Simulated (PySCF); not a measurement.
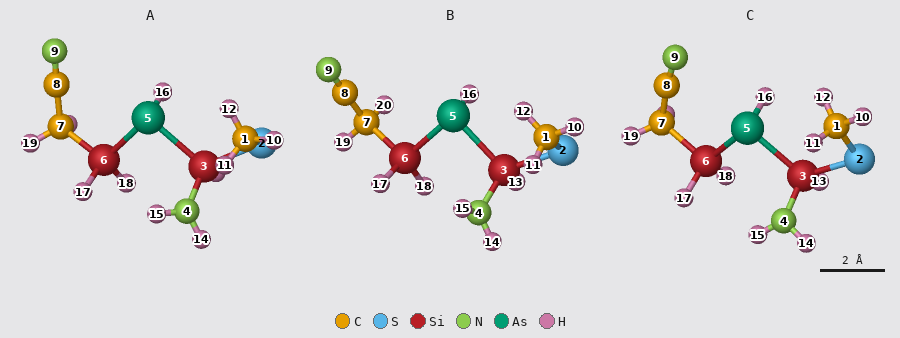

3 geometries from one relaxation of C3H11AsN2SSi2, in shuffled order. The picture is a ball-and-stick view, seen at a tilt.

The start comes from GFN2-xTB. Its atoms were then displaced at random by about 0.01 Å.

Theory: PBE0-D3(BJ)/def2-SVP geometry optimisation, gas phase in PySCF 2.14.0, density-fitted response routines. 

Put them in the order of the run, from the start to the converged end.

Answer. C, A, B. They are steps 0, 10, 24, at +0.526 eV, +0.102 eV relative to the last. The largest move after the best rigid fit is that of N9, 1.53 Å. By element the largest moves are N 1.53 Å, H 1.37 Å, C 0.74 Å, As 0.50 Å, S 0.42 Å, Si 0.21 Å. Near-neighbour distances that change, for instance: As5–Si6 2.305 → 2.362 Å, Si6–C7 1.950 → 1.915 Å, N4–H14 1.048 → 1.015 Å, N4–H15 0.983 → 1.015 Å. Among the angles between lasting bonds that change: S2–Si3–N4 107.1° → 118.0°, Si6–C7–C8 105.9° → 112.8°, N4–Si3–H13 115.1° → 108.5°. Among other motions, groups turn about Si6–C7 by about 50°, S2–Si3 by about 30°. The energy falls by 0.526 eV in 24 geometry steps.

Time and hardware: the PBE0-D3(BJ)/def2-SVP geometry optimisation behind this (20 atoms in its input) needed 12 min on one thread of Arm Neoverse V2, with a peak memory of 0.98 GiB. The host was shared with other jobs.
